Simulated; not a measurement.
# Where H sits on Al(111)

H atoms on one face of an Al(111) slab of four planes, one for each atom of the outermost plane. The atoms were relaxed with PBE. Deeper planes are drawn paler.

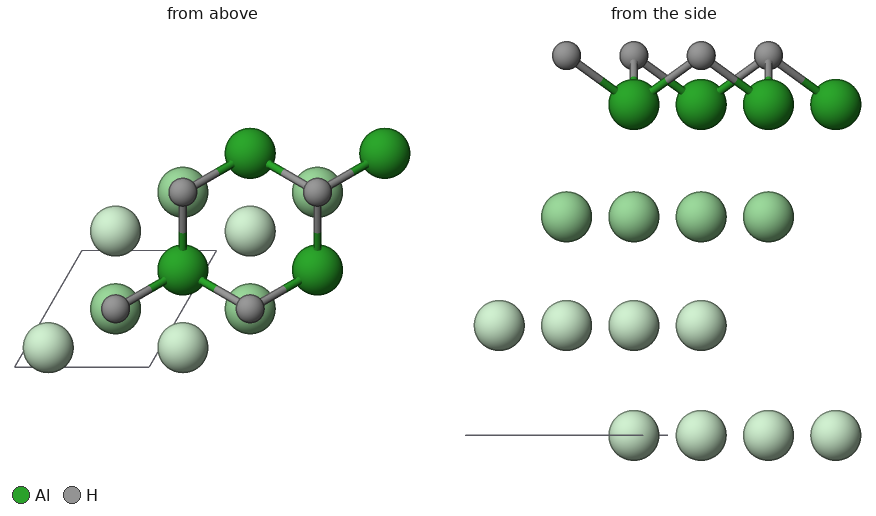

Each H sits in a hollow between three atoms, 1.04 Å above the outermost plane of Al, with H–Al distances of 1.95 Å. An atom of the second plane lies straight below, which makes it the hcp hollow. Whether another site would be lower in energy isn't told by this run.

The run (relaxation of atoms, PBE, Al4H, 5 atoms, k-mesh 12×12×1, cutoff 420 eV) took 10 s on 4 threads of Intel Xeon 6975P-C (Granite Rapids), shared host.
